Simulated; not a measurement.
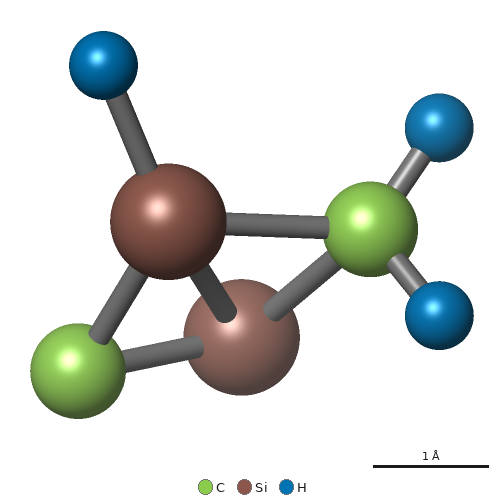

Every bond is drawn as one stick, whatever its order.

The species has charge −1 and is a spin singlet. The geometry was computed by an optimisation with PBE0-D4/def2-TZVPD. No frequency run is at hand to confirm it as a minimum.

> Count the atoms of each element.

C2H3Si2(-), 7 atoms: 2 carbon, 3 hydrogen and 2 silicon.

> How many atoms are distinct by symmetry?

7: 1 C, 1 Si, 1 C, 1 Si, 1 H, 1 H, 1 H.

> How many bonds of each kind are drawn?

4 C–Si, 2 C–H, 1 Si–H, 1 Si–Si. Sticks follow a distance rule.

Time and hardware: the PBE0-D4/def2-TZVPD run behind this (7 atoms in its input) took 37 s on 2 threads of Arm Neoverse V1. The host was shared, so the time is rough. The program was a development build.
